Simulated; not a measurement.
# A defect in a wire: zigzag graphene nanoribbon (N = 4, H edges), Ni in place of one edge or surface C, part 3 of 5

What does the defect do to the conductance?

DFT PBE, plane waves, PAW; relaxation of a wire's period (the session's first sound run).

So far, conductance of the lead as this run defines it (G₀): step 3 (the wire at its relaxed period) 1.00.

### 4. Relaxation of the scattering region

This step: DFT PBE, plane waves, PAW; relaxation of a junction in a wire, ends held.

System of this step: zigzag graphene nanoribbon (N = 4, H edges), Ni in place of one edge or surface C. The cell holds 90 atoms: 18 H, 71 C and 1 Ni. Cell: a = 16.240 Å, b = 7.000 Å, c = 22.162 Å, α = 90.0°, β = 90.0°, γ = 90.0°. Regions: held atoms, 60 atoms (12 H and 48 C); free atoms, 30 atoms (6 H, 23 C and 1 Ni). Vacuum lies along a and b. The structure's axis is c.

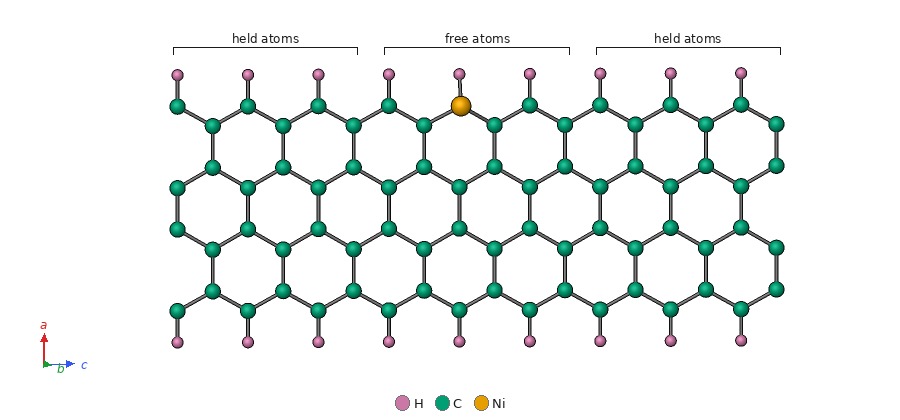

The cell of this step (hydrogen pink, carbon teal, nickel orange).

30 atoms at the defect are free to relax, while 60 stay where the perfect wire has them, so that the ends still repeat as a lead. The cutoff is set under the files' recommended one to save time.

input.yaml

```yaml
crystal:
  lattice:
    - [16.24, 0.0, 0.0]
    - [0.0, 7.0, 0.0]
    - [0.0, 0.0, 22.1619197363]
  atoms:
    - { symbol: H, position: [0.214140591, 0.5, 0.0] }
    - { symbol: C, position: [0.28138975, 0.5, 0.0], spin: 0.13 }
    - { symbol: C, position: [0.455769518, 0.5, 0.0] }
    - { symbol: C, position: [0.544230482, 0.5, 0.0] }
    - { symbol: C, position: [0.71861025, 0.5, 0.0], spin: 0.13 }
    - { symbol: H, position: [0.785859409, 0.5, 0.0] }
    - { symbol: C, position: [0.323314937, 0.5, 0.055555556] }
    - { symbol: C, position: [0.412337967, 0.5, 0.055555556] }
    - { symbol: C, position: [0.587662033, 0.5, 0.055555556] }
    - { symbol: C, position: [0.676685063, 0.5, 0.055555556] }
    - { symbol: H, position: [0.214140591, 0.5, 0.111111111] }
    - { symbol: C, position: [0.28138975, 0.5, 0.111111111], spin: 0.13 }
    - { symbol: C, position: [0.455769518, 0.5, 0.111111111] }
    - { symbol: C, position: [0.544230482, 0.5, 0.111111111] }
    - { symbol: C, position: [0.71861025, 0.5, 0.111111111], spin: 0.13 }
    - { symbol: H, position: [0.785859409, 0.5, 0.111111111] }
    - { symbol: C, position: [0.323314937, 0.5, 0.166666667] }
    - { symbol: C, position: [0.412337967, 0.5, 0.166666667] }
    - { symbol: C, position: [0.587662033, 0.5, 0.166666667] }
    - { symbol: C, position: [0.676685063, 0.5, 0.166666667] }
    - { symbol: H, position: [0.214140591, 0.5, 0.222222222] }
    - { symbol: C, position: [0.28138975, 0.5, 0.222222222], spin: 0.13 }
    - { symbol: C, position: [0.455769518, 0.5, 0.222222222] }
    - { symbol: C, position: [0.544230482, 0.5, 0.222222222] }
    - { symbol: C, position: [0.71861025, 0.5, 0.222222222], spin: 0.13 }
    - { symbol: H, position: [0.785859409, 0.5, 0.222222222] }
    - { symbol: C, position: [0.323314937, 0.5, 0.277777778] }
    - { symbol: C, position: [0.412337967, 0.5, 0.277777778] }
    - { symbol: C, position: [0.587662033, 0.5, 0.277777778] }
    - { symbol: C, position: [0.676685063, 0.5, 0.277777778] }
    - { symbol: H, position: [0.214140591, 0.5, 0.333333333] }
    - { symbol: C, position: [0.28138975, 0.5, 0.333333333], spin: 0.13 }
    - { symbol: C, position: [0.455769518, 0.5, 0.333333333] }
    - { symbol: C, position: [0.544230482, 0.5, 0.333333333] }
    - { symbol: C, position: [0.71861025, 0.5, 0.333333333], spin: 0.13 }
    - { symbol: H, position: [0.785859409, 0.5, 0.333333333] }
    - { symbol: C, position: [0.323314937, 0.5, 0.388888889] }
    - { symbol: C, position: [0.412337967, 0.5, 0.388888889] }
    - { symbol: C, position: [0.587662033, 0.5, 0.388888889] }
    - { symbol: C, position: [0.676685063, 0.5, 0.388888889] }
    - { symbol: H, position: [0.214140591, 0.5, 0.444444444] }
    - { symbol: C, position: [0.28138975, 0.5, 0.444444444], spin: 0.13 }
    - { symbol: C, position: [0.455769518, 0.5, 0.444444444] }
    - { symbol: C, position: [0.544230482, 0.5, 0.444444444] }
    - { symbol: Ni, position: [0.71861025, 0.571428571, 0.444444444], spin: 1.0 }
    - { symbol: H, position: [0.785859409, 0.5, 0.444444444] }
    - { symbol: C, position: [0.323314937, 0.5, 0.5] }
    - { symbol: C, position: [0.412337967, 0.5, 0.5] }
    - { symbol: C, position: [0.587662033, 0.5, 0.5] }
    - { symbol: C, position: [0.676685063, 0.5, 0.5] }
    - { symbol: H, position: [0.214140591, 0.5, 0.555555556] }
    - { symbol: C, position: [0.28138975, 0.5, 0.555555556], spin: 0.13 }
    - { symbol: C, position: [0.455769518, 0.5, 0.555555556] }
    - { symbol: C, position: [0.544230482, 0.5, 0.555555556] }
    - { symbol: C, position: [0.71861025, 0.5, 0.555555556], spin: 0.13 }
    - { symbol: H, position: [0.785859409, 0.5, 0.555555556] }
    - { symbol: C, position: [0.323314937, 0.5, 0.611111111] }
    - { symbol: C, position: [0.412337967, 0.5, 0.611111111] }
    - { symbol: C, position: [0.587662033, 0.5, 0.611111111] }
    - { symbol: C, position: [0.676685063, 0.5, 0.611111111] }
    - { symbol: H, position: [0.214140591, 0.5, 0.666666667] }
    - { symbol: C, position: [0.28138975, 0.5, 0.666666667], spin: 0.13 }
    - { symbol: C, position: [0.455769518, 0.5, 0.666666667] }
    - { symbol: C, position: [0.544230482, 0.5, 0.666666667] }
    - { symbol: C, position: [0.71861025, 0.5, 0.666666667], spin: 0.13 }
    - { symbol: H, position: [0.785859409, 0.5, 0.666666667] }
    - { symbol: C, position: [0.323314937, 0.5, 0.722222222] }
    - { symbol: C, position: [0.412337967, 0.5, 0.722222222] }
    - { symbol: C, position: [0.587662033, 0.5, 0.722222222] }
    - { symbol: C, position: [0.676685063, 0.5, 0.722222222] }
    - { symbol: H, position: [0.214140591, 0.5, 0.777777778] }
    - { symbol: C, position: [0.28138975, 0.5, 0.777777778], spin: 0.13 }
    - { symbol: C, position: [0.455769518, 0.5, 0.777777778] }
    - { symbol: C, position: [0.544230482, 0.5, 0.777777778] }
    - { symbol: C, position: [0.71861025, 0.5, 0.777777778], spin: 0.13 }
    - { symbol: H, position: [0.785859409, 0.5, 0.777777778] }
    - { symbol: C, position: [0.323314937, 0.5, 0.833333333] }
    - { symbol: C, position: [0.412337967, 0.5, 0.833333333] }
    - { symbol: C, position: [0.587662033, 0.5, 0.833333333] }
    - { symbol: C, position: [0.676685063, 0.5, 0.833333333] }
    - { symbol: H, position: [0.214140591, 0.5, 0.888888889] }
    - { symbol: C, position: [0.28138975, 0.5, 0.888888889], spin: 0.13 }
    - { symbol: C, position: [0.455769518, 0.5, 0.888888889] }
    - { symbol: C, position: [0.544230482, 0.5, 0.888888889] }
    - { symbol: C, position: [0.71861025, 0.5, 0.888888889], spin: 0.13 }
    - { symbol: H, position: [0.785859409, 0.5, 0.888888889] }
    - { symbol: C, position: [0.323314937, 0.5, 0.944444444] }
    - { symbol: C, position: [0.412337967, 0.5, 0.944444444] }
    - { symbol: C, position: [0.587662033, 0.5, 0.944444444] }
    - { symbol: C, position: [0.676685063, 0.5, 0.944444444] }
magnetization:
  spin_polarized: true
kpoints:
  mp_grid: { grid: [1, 1, 2] }
scf:
  occupations: { method: fermi_dirac, width: 0.1 }
hamiltonian:
  xc: pbe
relax:
  constraints:
    - { sites: [0, 1, 2, 3, 4, 5, 6, 7, 8, 9, 10, 11, 12, 13, 14, 15, 16, 17, 18, 19, 20, 21, 22, 23, 24, 25, 26, 27, 28, 29, 60, 61, 62, 63, 64, 65, 66, 67, 68, 69, 70, 71, 72, 73, 74, 75, 76, 77, 78, 79, 80, 81, 82, 83, 84, 85, 86, 87, 88, 89] }
  f_tol: 0.06
  max_steps: 35
basis:
  ecutwfc: "350 eV"
```

On the command line:

```sh
> dft run input.yaml --threads 4 --pin off --max-ram 16384MiB --backend cpu --events-out ev --progress --plain --runs-dir out
```

Numbers of over 12 decimals in the logs are rounded to 6 here.

What it wrote:

```text
[...]
Warning: crystal.symmetry: narrowed to the stabiliser of the relax constraints — unitary ops 2 → 1; lowered at sites 26, 27, 28, 29, 56, 57, 58, 59 (the operations that carried what is held of a site onto what its image site leaves free; the constrained walk keeps no symmetry that its constraints do not admit)
[...]
Crystal: 90 atoms, lattice volume = 2519.367 Å³
Basis set: ecut = 350 eV, 37467 PW (Γ), exchange–correlation on 200×90×288 points (8 copies of the dense FFT grid, shifted against one another)
Bands: 252, of which v1, the nominal top of the filled ones, is band 160 counted from 1 (159 counted from 0)
Symmetry: 1 space group operations
k-points: 2
[...]
Starting moments: Σ|m| = 3.21 μB on 18 of 90 sites
[...]
SCF iter   1: F=—  HF=-23980.123058 eV  |F-HF|=—  |Δ(HF+E_count)|=         —  Δρ=3.69e-2 (↑3.68e-2 ↓3.69e-2)  dr2=1.38e2  dr2_m=1.35e0  M=0.671 μB ∫|m|=1.278 μB  β_m=0.30  ethr=3.10e-3  ⟨swp⟩=6.0  Hψ=4689  notcnv=0  defer=208
[...]
SCF iter  22: F=—  HF=-23927.978479 eV  |F-HF|=—  |Δ(HF+E_count)|=   1.34e-3  Δρ=3.72e-4 (↑3.60e-4 ↓3.72e-4)  dr2=1.53e-2  dr2_m=2.11e-3  M=1.659 μB ∫|m|=2.488 μB  β_m=0.30  ethr=4.94e-8  ⟨swp⟩=2.0  Hψ=1411  notcnv=0  defer=288
[...]
spin-set hold released at iteration 22 (site moments' squared step at or under half its running peak, from the soft ceiling on): the magnetisation degrees of freedom join the quasi-Newton model from the next iteration; the mixer history was flushed
SCF iter  23: F=—  HF=-23927.979266 eV  |F-HF|=—  |Δ(HF+E_count)|=   7.87e-4  Δρ=3.55e-4 (↑3.16e-4 ↓3.55e-4)  dr2=1.05e-2  dr2_m=1.95e-3  M=1.671 μB ∫|m|=2.568 μB  β_m=0.25  ethr=4.94e-8  ⟨swp⟩=2.5  Hψ=1359  notcnv=0  defer=288
[...]
SCF iter  34: F=-23927.996354 eV  HF=-23927.996355 eV  |F-HF|=1.59e-6  |Δ(HF+E_count)|=   2.86e-7  Δρ=6.41e-6 (↑6.41e-6 ↓3.91e-6)  dr2=2.43e-6  dr2_m=3.12e-7  M=1.605 μB ∫|m|=4.381 μB  ethr=6.72e-9  ⟨swp⟩=3.0  Hψ=2121  notcnv=0
SCF 1 converged in 34 iterations: F = -23927.996354 eV  dr2 = 2.43e-6
[...]
relax step   1: F+E_penalty+E_count = -23927.99635374 eV  Δ(F+E_penalty+E_count) = +0.000e0 eV  max|allowed force component| = 1.311e1 eV/Å  Δτ_max = 0.0000 Å  (34 SCF iters, dr2 threshold 9.00e-5 eV, accepted)
[...]
SCF iter  12: F=-23930.702153 eV  HF=-23930.702154 eV  |F-HF|=1.29e-6  |Δ(HF+E_count)|=   3.90e-6  Δρ=9.64e-6 (↑9.64e-6 ↓6.36e-6)  dr2=3.85e-6  dr2_m=7.77e-7  M=1.756 μB ∫|m|=4.800 μB  ethr=7.64e-10  ⟨swp⟩=1.0  Hψ=2458  notcnv=0
the starting moments were not kept: 4 of 18 ended reversed and 10 kept their direction, counting a site from 0.1 of the cell's largest site moment. The largest reversed, site 4 (counted from 0, in the order of the report's site_moments_mub), started with +0.13 μB and closes at -3.3e-2 μB in its sphere.
SCF 2 converged in 12 iterations: F = -23930.702153 eV  dr2 = 3.85e-6
relax step   2: F+E_penalty+E_count = -23930.70215312 eV  Δ(F+E_penalty+E_count) = -2.706e0 eV  max|allowed force component| = 6.891e0 eV/Å  Δτ_max = 0.1585 Å  (12 SCF iters, dr2 threshold 1.00e-4 eV, accepted)
[...]
SCF iter  11: F=-23932.220642 eV  HF=-23932.220649 eV  |F-HF|=7.39e-6  |Δ(HF+E_count)|=   3.37e-5  Δρ=1.33e-5 (↑1.29e-5 ↓1.33e-5)  dr2=1.88e-5  dr2_m=1.03e-6  M=1.905 μB ∫|m|=5.184 μB  ethr=3.13e-8  ⟨swp⟩=2.0  Hψ=2807  notcnv=0
[...]
SCF 3 converged in 11 iterations: F = -23932.220642 eV  dr2 = 1.88e-5
[...]
relax step   3: F+E_penalty+E_count = -23932.22064152 eV  Δ(F+E_penalty+E_count) = -1.518e0 eV  max|allowed force component| = 2.112e0 eV/Å  Δτ_max = 0.1949 Å  (11 SCF iters, dr2 threshold 1.00e-4 eV, accepted)
[... from here on, the SCF cycles and remarks between the steps are left out ...]
relax step   4: F+E_penalty+E_count = -23932.60203193 eV  Δ(F+E_penalty+E_count) = -3.814e-1 eV  max|allowed force component| = 7.488e-1 eV/Å  Δτ_max = 0.1949 Å  (10 SCF iters, dr2 threshold 1.00e-4 eV, accepted)
relax step   5: F+E_penalty+E_count = -23932.75293110 eV  Δ(F+E_penalty+E_count) = -1.509e-1 eV  max|allowed force component| = 4.504e-1 eV/Å  Δτ_max = 0.2000 Å  (13 SCF iters, dr2 threshold 5.27e-5 eV, accepted)
relax step   6: F+E_penalty+E_count = -23932.82921575 eV  Δ(F+E_penalty+E_count) = -7.628e-2 eV  max|allowed force component| = 3.413e-1 eV/Å  Δτ_max = 0.1623 Å  (12 SCF iters, dr2 threshold 2.55e-5 eV, accepted)
relax step   7: F+E_penalty+E_count = -23932.79922737 eV  Δ(F+E_penalty+E_count) = +2.999e-2 eV  max|allowed force component| = 1.143e0 eV/Å  Δτ_max = 0.2000 Å  (12 SCF iters, dr2 threshold 4.22e-5 eV, rejected (line search))
relax step   8: F+E_penalty+E_count = -23932.85345247 eV  Δ(F+E_penalty+E_count) = -2.424e-2 eV  max|allowed force component| = 9.832e-2 eV/Å  Δτ_max = 0.0974 Å  (24 SCF iters, accepted)
relax step   9: F+E_penalty+E_count = -23932.86473150 eV  Δ(F+E_penalty+E_count) = -1.128e-2 eV  max|allowed force component| = 1.093e-1 eV/Å  Δτ_max = 0.0957 Å  (17 SCF iters, accepted)
relax step  10: F+E_penalty+E_count = -23932.87872322 eV  Δ(F+E_penalty+E_count) = -1.399e-2 eV  max|allowed force component| = 1.230e-1 eV/Å  Δτ_max = 0.1454 Å  (20 SCF iters, accepted)
relax step  11: F+E_penalty+E_count = -23932.90152474 eV  Δ(F+E_penalty+E_count) = -2.280e-2 eV  max|allowed force component| = 1.074e-1 eV/Å  Δτ_max = 0.1960 Å  (14 SCF iters, dr2 threshold 1.51e-5 eV, accepted)
relax step  12: F+E_penalty+E_count = -23932.89658910 eV  Δ(F+E_penalty+E_count) = +4.936e-3 eV  max|allowed force component| = 2.764e-1 eV/Å  Δτ_max = 0.1925 Å  (13 SCF iters, dr2 threshold 8.81e-6 eV, rejected (line search))
relax step  13: F+E_penalty+E_count = -23932.91448265 eV  Δ(F+E_penalty+E_count) = -1.296e-2 eV  max|allowed force component| = 8.296e-2 eV/Å  Δτ_max = 0.0963 Å  (14 SCF iters, accepted)
relax step  14: F+E_penalty+E_count = -23932.90512758 eV  Δ(F+E_penalty+E_count) = +9.355e-3 eV  max|allowed force component| = 5.736e-1 eV/Å  Δτ_max = 0.1000 Å  (10 SCF iters, dr2 threshold 4.10e-6 eV, rejected (line search))
SCF iter   1: F=—  HF=-23932.931370 eV  |F-HF|=—  |Δ(HF+E_count)|=         —  Δρ=1.57e-3 (↑1.49e-3 ↓1.57e-3)  dr2=9.31e-2  dr2_m=1.06e-2  M=1.614 μB ∫|m|=4.315 μB  β_m=0.30  ethr=3.14e-4  ⟨swp⟩=4.0  Hψ=2201  notcnv=0  defer=166
[...]
atom   3  C      0.04572551     0.00001555    -0.01472653
  atom   4  C     -0.06420241     0.00000626    -0.03746187
  atom   5  C     -0.01068492    -0.00005082     0.01074974
  atom   6  H      0.03678652     0.00000238     0.00044047
  atom   7  C      0.04452695     0.00002308    -0.00030006
  atom   8  C     -0.02826071     0.00003620     0.02021729
  atom   9  C     -0.00385368     0.00007889     0.07842450
  atom  10  C     -0.03958001     0.00029110    -0.02843101
  atom  11  H     -0.03659298    -0.00003943     0.00155354
  atom  12  C      0.00543060     0.00016579     0.00298499
  atom  13  C      0.04562018    -0.00001455    -0.03667054
  atom  14  C     -0.04983730     0.00033249    -0.09934724
  atom  15  C     -0.03595437     0.00026153     0.10478720
  atom  16  H      0.03738903    -0.00009606     0.00337607
  atom  17  C      0.05789630    -0.00016266    -0.00232598
  atom  18  C     -0.03861573    -0.00071837     0.02433431
  atom  19  C      0.04788432    -0.00130842     0.10667233
  atom  20  C     -0.14731611    -0.00329553    -0.20506407
  atom  21  H     -0.03508877     0.00022436     0.00372876
  atom  22  C     -0.01630853    -0.00227337     0.01658810
  atom  23  C      0.04001746    -0.00173769    -0.02618994
  atom  24  C     -0.02707988    -0.00604043    -0.12060244
  atom  25  C     -0.08314423    -0.00630943     0.51291263
  atom  26  H      0.03688950     0.00200739     0.01000294
  atom  27  C      0.07590791     0.00020170     0.04204360
  atom  28  C      0.02310448     0.00792768     0.03785540
  atom  29  C      0.26130496     0.01014453     0.05606427
  atom  30  C     -0.06698432     0.02440737    -0.57698312
  atom  31  H     -0.00000359     0.00041481    -0.00073008
  atom  32  C     -0.00029657     0.00042157    -0.00010664
  atom  33  C     -0.00017264     0.00149048    -0.00048096
  atom  34  C      0.00583766    -0.00631053    -0.00324446
  atom  35  C     -0.00864243    -0.01588266    -0.03946773
  atom  36  H     -0.00109837     0.00223537     0.01084554
  atom  37  C     -0.00001433    -0.00276406     0.00048105
  atom  38  C      0.00149761     0.00147582     0.00107079
  atom  39  C     -0.00378626     0.00724756     0.00589865
  atom  40  C      0.02141882    -0.00774820     0.01152359
[...]
atom  79  C     -0.00133105     0.00008026    -0.08089314
  atom  80  C     -0.04189505     0.00069157     0.03381630
  atom  81  H     -0.03726212     0.00000210    -0.00045757
  atom  82  C      0.01307611     0.00002046    -0.00088238
  atom  83  C      0.04594500     0.00008713     0.01511358
  atom  84  C     -0.06420288     0.00011416     0.04133235
  atom  85  C     -0.01164346     0.00031885    -0.01075087
  atom  86  H      0.03680962     0.00002160    -0.00048004
  atom  87  C      0.04049179     0.00000764     0.00016563
  atom  88  C     -0.02527142     0.00000257    -0.00021672
  atom  89  C     -0.01769208     0.00002705    -0.00176012
  atom  90  C     -0.00520343    -0.00011873    -0.00035595
  max |Σ_I F_I| component: 4.03e-4 eV/Å
--- Relaxed structure (15 steps of the walk, 12 accepted, 0 SCFs on fresh bases) ---
  F+E_penalty+E_count = -23932.91905834 eV   max|allowed force component| = 3.947e-2 eV/Å
  atoms:
    - { symbol: H, position: [0.214140591, 0.500000, -5.5555539798154047e-11] }
    - { symbol: C, position: [0.28138975, 0.500000, -5.5555539798154047e-11] }
    - { symbol: C, position: [0.455769518, 0.500000, -5.5555539798154047e-11] }
    - { symbol: C, position: [0.544230482, 0.500000, -5.5555539798154047e-11] }
    - { symbol: C, position: [0.71861025, 0.500000, -5.5555539798154047e-11] }
    - { symbol: H, position: [0.785859409, 0.500000, -5.5555539798154047e-11] }
    - { symbol: C, position: [0.323314937, 0.500000, 0.055556] }
    - { symbol: C, position: [0.412338, 0.500000, 0.055556] }
    - { symbol: C, position: [0.587662033, 0.500000, 0.055556] }
    - { symbol: C, position: [0.676685063, 0.500000, 0.055556] }
    - { symbol: H, position: [0.214140591, 0.500000, 0.111111] }
    - { symbol: C, position: [0.28138975, 0.500000, 0.111111] }
    - { symbol: C, position: [0.455769518, 0.500000, 0.111111] }
    - { symbol: C, position: [0.544230482, 0.500000, 0.111111] }
    - { symbol: C, position: [0.71861025, 0.500000, 0.111111] }
    - { symbol: H, position: [0.785859409, 0.500000, 0.111111] }
    - { symbol: C, position: [0.323314937, 0.500000, 0.166667] }
    - { symbol: C, position: [0.412338, 0.500000, 0.166667] }
    - { symbol: C, position: [0.587662033, 0.500000, 0.166667] }
    - { symbol: C, position: [0.676685063, 0.500000, 0.166667] }
    - { symbol: H, position: [0.214140591, 0.500000, 0.222222] }
    - { symbol: C, position: [0.28138975, 0.500000, 0.222222] }
    - { symbol: C, position: [0.455769518, 0.500000, 0.222222] }
    - { symbol: C, position: [0.544230482, 0.500000, 0.222222] }
    - { symbol: C, position: [0.71861025, 0.500000, 0.222222] }
    - { symbol: H, position: [0.785859409, 0.500000, 0.222222] }
    - { symbol: C, position: [0.323314937, 0.500000, 0.277778] }
    - { symbol: C, position: [0.412338, 0.500000, 0.277778] }
    - { symbol: C, position: [0.587662033, 0.500000, 0.277778] }
    - { symbol: C, position: [0.676685063, 0.500000, 0.277778] }
    - { symbol: H, position: [0.214242, 0.499947, 0.333705] }
    - { symbol: C, position: [0.281547, 0.500097, 0.333455] }
    - { symbol: C, position: [0.456079, 0.500404, 0.333337] }
    - { symbol: C, position: [0.544481, 0.500585, 0.333351] }
    - { symbol: C, position: [0.718856, 0.500981, 0.334150] }
    - { symbol: H, position: [0.786508, 0.500731, 0.333829] }
    - { symbol: C, position: [0.323853, 0.500429, 0.388917] }
    - { symbol: C, position: [0.412797, 0.500697, 0.388905] }
    - { symbol: C, position: [0.588690, 0.501139, 0.388950] }
    - { symbol: C, position: [0.676411, 0.501259, 0.387868] }
    - { symbol: H, position: [0.214529, 0.500094, 0.444523] }
    - { symbol: C, position: [0.281834, 0.500394, 0.444484] }
    - { symbol: C, position: [0.456613, 0.501151, 0.444476] }
    - { symbol: C, position: [0.544770, 0.501462, 0.444506] }
    - { symbol: Ni, position: [0.757539, 0.498414, 0.444567] }
    - { symbol: H, position: [0.855165, 0.487807, 0.447191] }
    - { symbol: C, position: [0.323943, 0.500606, 0.500018] }
    - { symbol: C, position: [0.412894, 0.500963, 0.500043] }
    - { symbol: C, position: [0.588890, 0.501679, 0.500017] }
    - { symbol: C, position: [0.676710, 0.501978, 0.501427] }
    - { symbol: H, position: [0.214359, 0.500069, 0.555258] }
    - { symbol: C, position: [0.281663, 0.500306, 0.555472] }
[...]
- { symbol: H, position: [0.786438, 0.502542, 0.555511] }
[...]
- { symbol: H, position: [0.214140591, 0.500000, 0.666667] }
[...]
- { symbol: H, position: [0.785859409, 0.500000, 0.666667] }
[...]
- { symbol: H, position: [0.214140591, 0.500000, 0.777778] }
[...]
- { symbol: H, position: [0.785859409, 0.500000, 0.777778] }
    - { symbol: C, position: [0.323314937, 0.500000, 0.833333] }
    - { symbol: C, position: [0.412338, 0.500000, 0.833333] }
    - { symbol: C, position: [0.587662033, 0.500000, 0.833333] }
    - { symbol: C, position: [0.676685063, 0.500000, 0.833333] }
    - { symbol: H, position: [0.214140591, 0.500000, 0.888889] }
    - { symbol: C, position: [0.28138975, 0.500000, 0.888889] }
    - { symbol: C, position: [0.455769518, 0.500000, 0.888889] }
    - { symbol: C, position: [0.544230482, 0.500000, 0.888889] }
    - { symbol: C, position: [0.71861025, 0.500000, 0.888889] }
    - { symbol: H, position: [0.785859409, 0.500000, 0.888889] }
    - { symbol: C, position: [0.323314937, 0.500000, 0.944444] }
    - { symbol: C, position: [0.412338, 0.500000, 0.944444] }
    - { symbol: C, position: [0.587662033, 0.500000, 0.944444] }
    - { symbol: C, position: [0.676685063, 0.500000, 0.944444] }
[key lines of the parts left out:]
SCF converged after 12 iterations
Magnetization: 1.6108 μB (160.8054 up, 159.1946 down)
Free energy (F): -23932.919058 eV
Fermi energy:    -1.277434 eV
```

Elapsed: 17 min, on 4 threads of Arm Neoverse V1, shared host; peak memory 7.4 GiB.

(Part 3 of 5 ends here.)

[Logs are printed without paths, hosts, clocks, repeated set-up lines and the standing remarks that a program may print on its own settings, such as how far it seeks lower states.]

[Hosts, paths, dates, database ids (printed as entryN), source tags and the programs' standing remarks are cut or masked in the printed files.]
